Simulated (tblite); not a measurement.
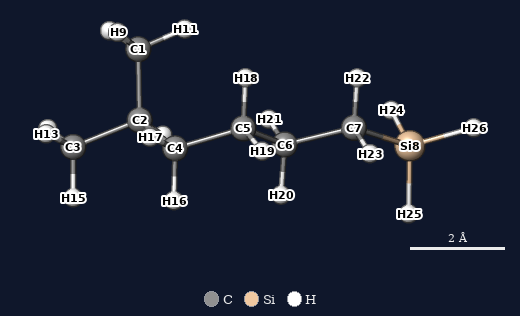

**Figure 1.** The structure as given in the input (ball-and-stick view, seen at a tilt; atoms are numbered from 1 in the order of the input). Bond lengths as drawn: C–C 1.51 to 1.54 Å, C–H 1.08 to 1.12 Å, C–Si 1.87 Å and H–Si 1.47 to 1.50 Å.

# Geometry relaxation, with input and output: C$_{7}$H$_{18}$Si (part 1 of 2)

- system: C$_{7}$H$_{18}$Si, SMILES CC(C)CCCC[SiH3]
- method: GFN2-xTB geometry optimisation, gas phase (tblite 0.8.0)

## The input
```
{"job": {"xc": "GFN2-xTB", "basis": "xTB", "kind": "relax"}, "charge": 0, "multiplicity": 1}
C     -2.168900     0.622500    -1.195100
C     -1.872900    -0.390600    -0.108400
C     -3.162100    -1.018200     0.417500
C     -1.089800     0.230000     1.069500
C      0.255700     0.865500     0.733700
C      1.253000    -0.109600     0.100100
C      2.623100     0.561400    -0.114000
Si     3.942500    -0.526400    -0.870900
H     -2.717900     1.482800    -0.791400
H     -2.795000     0.173900    -1.977900
H     -1.264500     0.990000    -1.669200
H     -1.277800    -1.207700    -0.537400
H     -3.829700    -0.255000     0.869200
H     -3.715700    -1.498400    -0.404200
H     -2.970800    -1.767400     1.176500
H     -0.916400    -0.552700     1.846500
H     -1.712200     0.988100     1.565800
H      0.101300     1.716100     0.057400
H      0.684600     1.279200     1.656200
H      1.372600    -0.983500     0.760700
H      0.872600    -0.464200    -0.854900
H      2.493700     1.442700    -0.748100
H      3.005600     0.929500     0.865800
H      3.487600    -1.006900    -2.213900
H      4.187900    -1.707200    -0.006600
H      5.192400     0.228900    -1.021100
```

The first line tells a small driver script what to run in tblite; the rest is the geometry in Å.

Hardware: 1 CPU thread, shared host.

Command:
```bash
OMP_NUM_THREADS=1 python <driver script> task.json out
```

## What the program printed
```
step      E/eV     max force
  0    -704.80424    1.077
  1    -704.85871    0.390
  2    -704.86693    0.165
  3    -704.87099    0.119
  4    -704.87339    0.129
  5    -704.87500    0.091
  6    -704.87623    0.121
  7    -704.87721    0.092
  8    -704.87783    0.048
  9    -704.87818    0.034
 10    -704.87818    0.034
 11    -704.87832    0.027
 12    -704.87871    0.036
 13    -704.87884    0.036
 14    -704.87911    0.026
 15    -704.87925    0.025
 16    -704.87942    0.030
 17    -704.87958    0.036
 18    -704.87976    0.026
 19    -704.87991    0.023
 20    -704.88002    0.019
 21    -704.88010    0.021
 22    -704.88016    0.017
 23    -704.88021    0.015
 24    -704.88028    0.017
 25    -704.88035    0.021
 26    -704.88042    0.020
 27    -704.88048    0.018
 28    -704.88055    0.018
 29    -704.88064    0.023
 30    -704.88073    0.020
 31    -704.88080    0.013
 32    -704.88084    0.012
 33    -704.88087    0.013
 34    -704.88092    0.016
 35    -704.88097    0.017
 36    -704.88102    0.013
 37    -704.88106    0.012
 38    -704.88109    0.011
 39    -704.88111    0.009
 40    -704.88114    0.010
 41    -704.88115    0.009
 42    -704.88117    0.010
 43    -704.88119    0.008
 44    -704.88120    0.007
 45    -704.88121    0.007
 46    -704.88123    0.007
 47    -704.88124    0.008
 48    -704.88125    0.008
 49    -704.88127    0.008
 50    -704.88129    0.009
 51    -704.88130    0.007
 52    -704.88131    0.008
 53    -704.88132    0.007
 54    -704.88133    0.006
 55    -704.88134    0.005
 56    -704.88135    0.007
 57    -704.88136    0.009
 58    -704.88137    0.010
 59    -704.88139    0.009
 60    -704.88141    0.010
 61    -704.88143    0.010
 62    -704.88145    0.009
 63    -704.88146    0.008
 64    -704.88147    0.009
 65    -704.88149    0.009
 66    -704.88150    0.008
 67    -704.88151    0.007
 68    -704.88152    0.005
 69    -704.88153    0.006
 70    -704.88154    0.007
 71    -704.88154    0.005
 72    -704.88155    0.004
 73    -704.88155    0.004
 74    -704.88156    0.004
 75    -704.88156    0.005
 76    -704.88157    0.004
 77    -704.88157    0.004
```

## Trajectory as extended XYZ (Å, eV, eV/Å), 12 frames, from step=0 to step=77
```
26
Properties=species:S:1:pos:R:3:forces:R:3 step=0 energy=-704.80424
C    -2.1689    0.6225   -1.1951   -0.4880   0.2960  -0.2970
C    -1.8729   -0.3906   -0.1084    0.2830  -0.2030   0.5010
C    -3.1621   -1.0182    0.4175   -0.7480   0.3680  -0.1220
C    -1.0898    0.2300    1.0695   -0.1440  -0.4080   0.6070
C     0.2557    0.8655    0.7337    0.0560   0.1380  -0.2280
C     1.2530   -0.1096    0.1001    0.3940   0.1370   0.3470
C     2.6231    0.5614   -0.1140   -0.3350   0.3580   0.7090
Si    3.9425   -0.5264   -0.8709    0.3170  -0.8720  -0.5470
H    -2.7179    1.4828   -0.7914    0.1480  -0.2120  -0.0400
H    -2.7950    0.1739   -1.9779    0.1720   0.0780   0.2060
H    -1.2645    0.9900   -1.6692    0.0710  -0.0180   0.0280
H    -1.2778   -1.2077   -0.5374    0.0380   0.1170   0.0280
H    -3.8297   -0.2550    0.8692    0.4190  -0.3540  -0.2980
H    -3.7157   -1.4984   -0.4042    0.1920   0.1710   0.2880
H    -2.9708   -1.7674    1.1765    0.1320  -0.0740   0.0480
H    -0.9164   -0.5527    1.8465   -0.0970   0.2950  -0.5540
H    -1.7122    0.9881    1.5658    0.0010  -0.0680  -0.2370
H     0.1013    1.7161    0.0574    0.0340  -0.1340   0.0450
H     0.6846    1.2792    1.6562   -0.0330  -0.1430  -0.1090
H     1.3726   -0.9835    0.7607   -0.0200   0.2260  -0.1830
H     0.8726   -0.4642   -0.8549   -0.0080  -0.0030  -0.0710
H     2.4937    1.4427   -0.7481   -0.0850   0.0290   0.1100
H     3.0056    0.9295    0.8658   -0.3350  -0.1150  -0.5020
H     3.4876   -1.0069   -2.2139    0.1660   0.1640   0.4450
H     4.1879   -1.7072   -0.0066   -0.0520   0.2510  -0.1820
H     5.1924    0.2289   -1.0211   -0.0790  -0.0230   0.0070
26
Properties=species:S:1:pos:R:3:forces:R:3 step=7 energy=-704.87721
C    -2.1748    0.6265   -1.1901   -0.0030   0.0150  -0.0140
C    -1.8695   -0.3915   -0.0951    0.0110  -0.0220   0.0090
C    -3.1689   -1.0129    0.4185   -0.0180   0.0010  -0.0010
C    -1.0943    0.2243    1.0763    0.0070  -0.0060   0.0150
C     0.2525    0.8637    0.7261   -0.0080  -0.0040  -0.0010
C     1.2633   -0.1009    0.1058   -0.0170  -0.0150  -0.0050
C     2.6207    0.5656   -0.1058   -0.0470   0.0600   0.0520
Si    3.9450   -0.5513   -0.8818   -0.0310  -0.0440  -0.0230
H    -2.7151    1.4792   -0.7841    0.0000  -0.0020   0.0240
H    -2.7886    0.1708   -1.9642   -0.0150  -0.0040   0.0000
H    -1.2627    0.9855   -1.6586    0.0180   0.0150   0.0120
H    -1.2672   -1.1950   -0.5281    0.0420  -0.0290  -0.0270
H    -3.8140   -0.2523    0.8554    0.0340  -0.0010   0.0030
H    -3.7110   -1.4891   -0.3963    0.0120   0.0020   0.0080
H    -2.9627   -1.7669    1.1760   -0.0040   0.0300  -0.0050
H    -0.9199   -0.5597    1.8193   -0.0170   0.0220  -0.0110
H    -1.7230    0.9880    1.5441    0.0130  -0.0220  -0.0040
H     0.0981    1.7068    0.0501   -0.0050   0.0040  -0.0110
H     0.6810    1.2651    1.6493   -0.0090   0.0140  -0.0030
H     1.3775   -0.9694    0.7580    0.0110  -0.0150   0.0120
H     0.8854   -0.4558   -0.8532    0.0030  -0.0260  -0.0460
H     2.4807    1.4486   -0.7326   -0.0060   0.0300  -0.0270
H     2.9823    0.9352    0.8560    0.0110   0.0140   0.0370
H     3.4959   -1.0056   -2.2009    0.0040  -0.0090   0.0210
H     4.1875   -1.7064   -0.0150   -0.0100  -0.0130  -0.0090
H     5.1804    0.2200   -1.0234    0.0220   0.0050  -0.0090
26
Properties=species:S:1:pos:R:3:forces:R:3 step=14 energy=-704.87911
C    -2.1730    0.6260   -1.1896   -0.0010   0.0070   0.0030
C    -1.8655   -0.3958   -0.0978    0.0040  -0.0020  -0.0010
C    -3.1659   -1.0125    0.4168   -0.0020  -0.0030   0.0060
C    -1.0943    0.2218    1.0750    0.0090  -0.0020   0.0010
C     0.2503    0.8622    0.7238    0.0080   0.0080  -0.0060
C     1.2629   -0.1009    0.1044   -0.0010  -0.0090   0.0010
C     2.6184    0.5720   -0.1018   -0.0100   0.0060   0.0040
Si    3.9396   -0.5511   -0.8800   -0.0120   0.0060   0.0070
H    -2.7132    1.4756   -0.7771   -0.0020   0.0030   0.0200
H    -2.7900    0.1735   -1.9635    0.0090   0.0020  -0.0010
H    -1.2614    0.9898   -1.6556    0.0040   0.0010  -0.0020
H    -1.2606   -1.1980   -0.5330    0.0050  -0.0010   0.0020
H    -3.8050   -0.2486    0.8553    0.0060   0.0180  -0.0130
H    -3.7103   -1.4892   -0.3954   -0.0030   0.0000   0.0000
H    -2.9629   -1.7622    1.1779    0.0120  -0.0140   0.0070
H    -0.9221   -0.5585    1.8211    0.0070  -0.0150  -0.0050
H    -1.7230    0.9845    1.5433   -0.0110  -0.0010  -0.0180
H     0.0958    1.7051    0.0475   -0.0150  -0.0020  -0.0210
H     0.6779    1.2679    1.6453    0.0020   0.0000   0.0080
H     1.3790   -0.9696    0.7565    0.0100  -0.0030   0.0160
H     0.8903   -0.4603   -0.8563    0.0050   0.0100  -0.0130
H     2.4784    1.4539   -0.7317   -0.0010   0.0100   0.0050
H     2.9795    0.9406    0.8614   -0.0060   0.0070   0.0010
H     3.4939   -1.0097   -2.1968   -0.0190  -0.0080  -0.0110
H     4.1820   -1.7092   -0.0186   -0.0110  -0.0180   0.0140
H     5.1781    0.2156   -1.0253    0.0140   0.0040  -0.0040
26
Properties=species:S:1:pos:R:3:forces:R:3 step=21 energy=-704.88010
C    -2.1704    0.6269   -1.1866   -0.0010   0.0030  -0.0050
C    -1.8607   -0.4005   -0.1006    0.0010   0.0010  -0.0070
C    -3.1614   -1.0135    0.4166   -0.0050   0.0010  -0.0040
C    -1.0923    0.2174    1.0732    0.0040  -0.0010  -0.0020
C     0.2490    0.8619    0.7205    0.0090   0.0010  -0.0070
C     1.2641   -0.1000    0.1044    0.0100   0.0030  -0.0020
C     2.6178    0.5771   -0.0993   -0.0010   0.0050   0.0050
Si    3.9351   -0.5514   -0.8780   -0.0140   0.0110   0.0110
H    -2.7108    1.4720   -0.7644    0.0030   0.0010  -0.0050
H    -2.7872    0.1794   -1.9633   -0.0070  -0.0020   0.0060
H    -1.2610    0.9950   -1.6540    0.0050   0.0020   0.0120
H    -1.2558   -1.2015   -0.5374    0.0040  -0.0040  -0.0030
H    -3.7943   -0.2416    0.8500   -0.0080  -0.0070   0.0100
H    -3.7102   -1.4903   -0.3923    0.0020  -0.0060  -0.0080
H    -2.9596   -1.7615    1.1802    0.0010   0.0040   0.0030
H    -0.9189   -0.5618    1.8201    0.0040  -0.0060  -0.0050
H    -1.7258    0.9793    1.5361    0.0000  -0.0020   0.0080
H     0.0886    1.6997    0.0391    0.0020   0.0040  -0.0020
H     0.6762    1.2722    1.6404   -0.0040   0.0060  -0.0030
H     1.3823   -0.9678    0.7582    0.0000   0.0070  -0.0010
H     0.8964   -0.4594   -0.8584   -0.0040   0.0000   0.0040
H     2.4761    1.4604   -0.7273    0.0040  -0.0070  -0.0030
H     2.9746    0.9471    0.8652    0.0110  -0.0070  -0.0030
H     3.4816   -1.0131   -2.1918   -0.0110   0.0050  -0.0050
H     4.1681   -1.7131   -0.0174   -0.0040   0.0000   0.0100
H     5.1775    0.2098   -1.0276    0.0000  -0.0090  -0.0010
26
Properties=species:S:1:pos:R:3:forces:R:3 step=28 energy=-704.88055
C    -2.1692    0.6278   -1.1854   -0.0040   0.0030  -0.0010
C    -1.8593   -0.4023   -0.1026   -0.0020   0.0060  -0.0020
C    -3.1602   -1.0150    0.4153    0.0040  -0.0010   0.0010
C    -1.0899    0.2146    1.0707   -0.0040   0.0010   0.0040
C     0.2485    0.8645    0.7172    0.0030  -0.0050  -0.0010
C     1.2656   -0.0971    0.1050    0.0150   0.0080  -0.0010
C     2.6187    0.5811   -0.0974    0.0070  -0.0020  -0.0030
Si    3.9296   -0.5530   -0.8762    0.0030   0.0050   0.0040
H    -2.7087    1.4722   -0.7603    0.0010  -0.0020  -0.0030
H    -2.7882    0.1820   -1.9614    0.0110   0.0090  -0.0050
H    -1.2583    0.9975   -1.6489   -0.0130  -0.0080  -0.0100
H    -1.2543   -1.2030   -0.5407   -0.0090   0.0040  -0.0020
H    -3.7940   -0.2441    0.8498   -0.0020  -0.0050  -0.0080
H    -3.7082   -1.4936   -0.3934    0.0030  -0.0020   0.0060
H    -2.9568   -1.7604    1.1810   -0.0010  -0.0110  -0.0030
H    -0.9131   -0.5673    1.8141    0.0100   0.0030   0.0030
H    -1.7250    0.9729    1.5364   -0.0040   0.0020   0.0160
H     0.0866    1.6995    0.0324   -0.0020  -0.0030   0.0100
H     0.6735    1.2792    1.6362   -0.0050   0.0050  -0.0050
H     1.3850   -0.9638    0.7603   -0.0080   0.0110  -0.0050
H     0.8988   -0.4581   -0.8579    0.0050   0.0000   0.0130
H     2.4781    1.4635   -0.7269    0.0050  -0.0030   0.0120
H     2.9789    0.9483    0.8670   -0.0090   0.0020  -0.0130
H     3.4675   -1.0099   -2.1888   -0.0040  -0.0050  -0.0040
H     4.1565   -1.7123   -0.0105   -0.0030  -0.0030  -0.0010
H     5.1766    0.1994   -1.0293    0.0010  -0.0080  -0.0020
```

The GFN2-xTB geometry optimisation behind this (26 atoms in its input) took 0.52 s of wall time on one thread of Arm Neoverse V2. The machine was shared with other jobs.
